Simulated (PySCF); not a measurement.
## Run report: C$_{7}$H$_{14}$, excited-state calculation

C$_{7}$H$_{14}$ (2-ethyl-1-pentene), SMILES C=C(CC)CCC, computed with TDDFT PBE0/def2-SVPD, vertical, gas phase, core orbitals frozen in the response (PySCF 2.14.0).

The geometry comes from this level: GFN2-xTB.

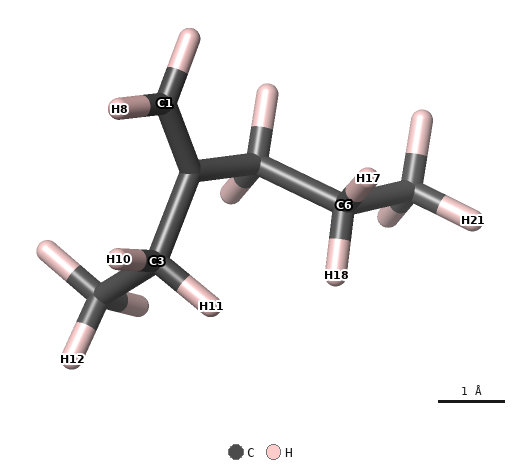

**Figure 1.** The structure (stick view, seen at a tilt; atoms are numbered from 1 in the order of the input). Bond lengths as drawn: C–C 1.32 to 1.53 Å and C–H 1.08 to 1.09 Å.

## Input
```
{"job": {"kind": "uv", "xc": "PBE0", "basis": "def2-SVPD", "nstates": 6, "ntriplets": 2}, "charge": 0, "multiplicity": 1}
C     -0.641172     2.259139    -0.293230
C     -0.557586     0.949419    -0.119729
C     -1.519985     0.215428     0.774339
C     -2.444870    -0.718726    -0.007064
C      0.503297     0.134794    -0.806852
C      1.547218    -0.417237     0.170186
C      2.663387    -1.147268    -0.566728
H     -1.391541     2.854005     0.200585
H      0.037375     2.794738    -0.936254
H     -2.127378     0.943131     1.315860
H     -0.963786    -0.368375     1.511291
H     -3.179107    -1.163098     0.661100
H     -2.972267    -0.166017    -0.781351
H     -1.884925    -1.523322    -0.477099
H      0.042473    -0.700613    -1.338933
H      1.011919     0.759468    -1.544220
H      1.967200     0.409507     0.747834
H      1.071961    -1.106181     0.871105
H      3.174382    -0.473256    -1.251260
H      2.260627    -1.978339    -1.142772
H      3.393857    -1.540256     0.137100
```

The first line tells a small driver script what to run in PySCF; the rest is the geometry in Å.

Launched with:
```bash
OMP_NUM_THREADS=1 python <driver script> task.json out
```

## Output
```
coarse grid: 16288 points
cycle   1  E = -274.5333405523  dE =  4.715e-01  |g| = 4.417e-01  |ddm| = 7.844e+00
cycle   2  E = -274.5306140476  dE =  2.727e-03  |g| = 4.655e-01  |ddm| = 1.846e+00
cycle   3  E = -274.5899717593  dE = -5.936e-02  |g| = 2.653e-02  |ddm| = 8.120e-01
cycle   4  E = -274.5899998010  dE = -2.804e-05  |g| = 2.423e-02  |ddm| = 1.164e-01
cycle   5  E = -274.5901432036  dE = -1.434e-04  |g| = 6.238e-03  |ddm| = 5.196e-02
cycle   6  E = -274.5901527719  dE = -9.568e-06  |g| = 1.410e-03  |ddm| = 1.354e-02
final grid: 153664 points
cycle   7  E = -274.6337649085  dE = -5.845e-05  |g| = 9.406e-03  |ddm| = 2.812e-01
cycle   8  E = -274.6337596815  dE =  5.227e-06  |g| = 1.042e-02  |ddm| = 4.767e-02
cycle   9  E = -274.6337885285  dE = -2.885e-05  |g| = 8.777e-04  |ddm| = 1.846e-02
cycle  10  E = -274.6337887034  dE = -1.749e-07  |g| = 3.389e-04  |ddm| = 2.229e-03
cycle  11  E = -274.6337887312  dE = -2.788e-08  |g| = 8.894e-05  |ddm| = 9.044e-04
cycle  12  E = -274.6337887331  dE = -1.865e-09  |g| = 2.469e-05  |ddm| = 2.305e-04
cycle  13  E = -274.6337887333  dE = -1.594e-10  |g| = 2.024e-06  |ddm| = 7.768e-05
```

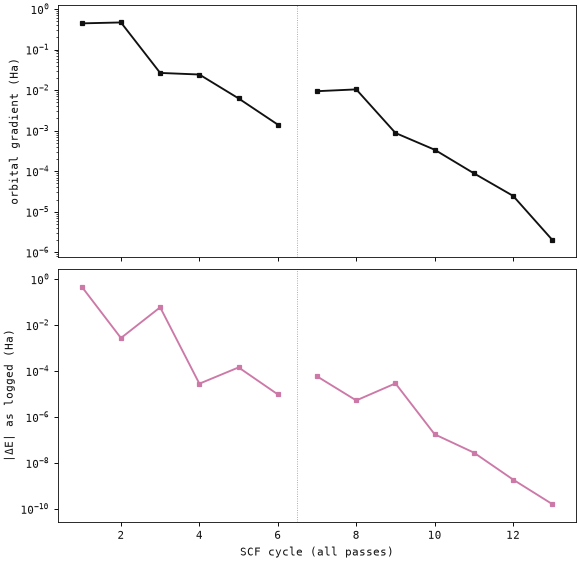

**Figure 2.** Convergence of the self-consistent field: orbital gradient and size of the energy change against the SCF cycle. The dotted line marks the change from a coarse to the final integration grid. The first 6 cycles use a coarse grid, the final grid takes over at cycle 7, and the field converges after 13 cycles in all.

```
converged SCF energy = -274.6337887333

Static polarisability (au): isotropic 86.464, principal 72.482 89.269 97.640

Singlet excitations
state   eV       nm        f      main configurations
  1   6.7057    184.9   0.02311   H->L+1 0.84, H->L 0.10
  2   7.0636    175.5   0.30059   H->L 0.78, H->L+1 0.09, H->L+4 0.09
  3   7.3542    168.6   0.01723   H->L+3 0.51, H->L+2 0.34, H->L+4 0.08
  4   7.5258    164.7   0.00479   H->L+2 0.59, H->L+3 0.35
  5   7.6647    161.8   0.10951   H->L+4 0.77, H->L+3 0.10
  6   7.7993    159.0   0.00258   H-1->L 0.92

Triplet excitations (Tamm-Dancoff, eV): 4.3937 6.6195
```

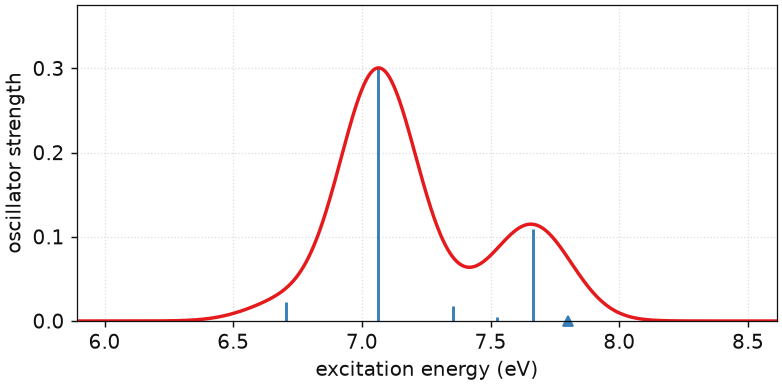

**Figure 3.** Computed excitations as sticks (degenerate states added up, dark ones marked on the axis), with a Gaussian envelope of 0.35 eV full width at half maximum, scaled to the tallest. Of the 6 states the lowest lies at 6.71 eV (f = 0.023); the strongest line is at 7.06 eV, or 176 nm (f = 0.301).

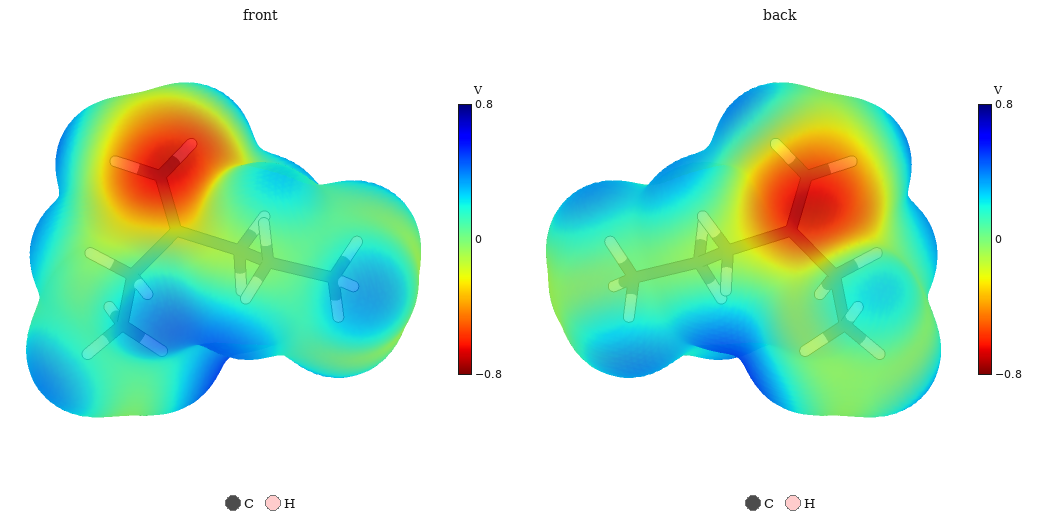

**Figure 4.** The molecular electrostatic potential painted on the density surface at 0.001 e/bohr³, seen at a tilt and from behind; red is negative and blue positive. A positive charge is drawn to the negative regions and a negative charge to the positive ones.

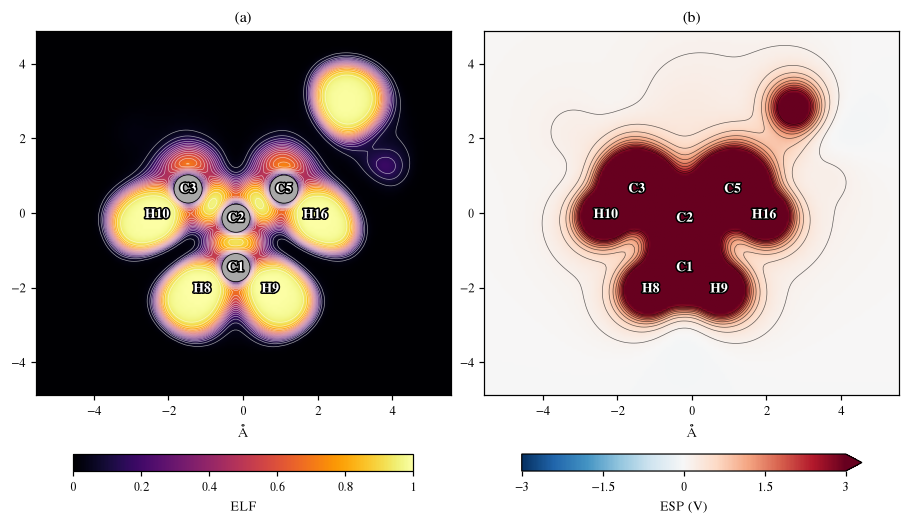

**Figure 5.** (a) ELF; (b) molecular electrostatic potential on the plane of atoms C2, C1 and H8. Grey discs, where drawn, cover atomic cores. The section cuts through C and H sites. C–C (1.32 Å): the ELF peaks at about 0.95 between the atoms (a double or triple bond). C–C (1.50 Å): the ELF peaks at about 0.95 between the atoms (localised, shared-pair bonding). The potential has no marked negative region in this plane.

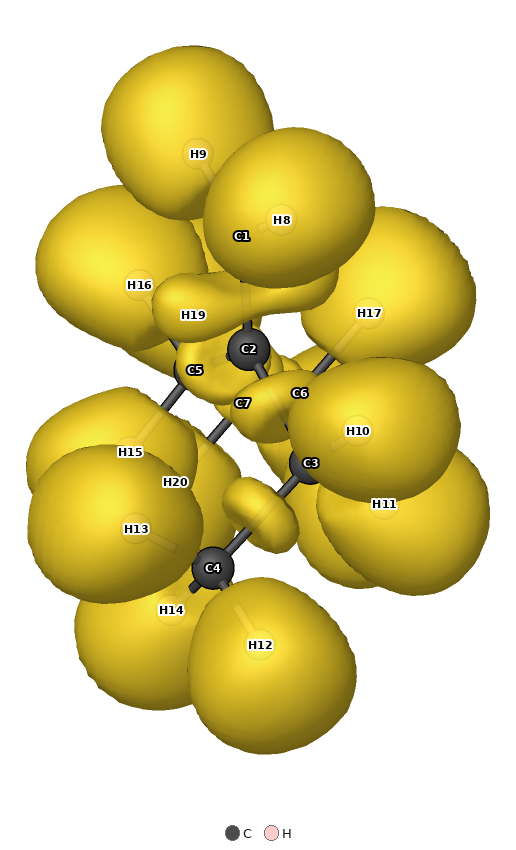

**Figure 6.** Isosurface of the ELF at 0.8 (yellow), seen at an oblique angle. Only the valence region is drawn (cores and ρ < 0.01 e/Å³ removed). Values along the shortest contacts: C–C (1.32 Å): the ELF peaks at about 0.95 between the atoms (a multiple bond by its length, whose ELF region spreads away from the axis).

## Summary

| quantity | value |
| --- | --- |
| outcome | converged |
| total energy | −274.633789 hartree |
| HOMO | −7.04 eV |
| LUMO | 0.51 eV |
| dipole moment | 0.57 D |
| mean polarisability | 86.46 a.u. |
| lowest singlet excitation | 6.71 eV |
| hardware | 1 CPU thread, shared host |
| wall time | 53 s |
| peak memory | 1.1 GiB |

Hardware: one thread of Arm Neoverse V1. The machine was shared with other jobs.
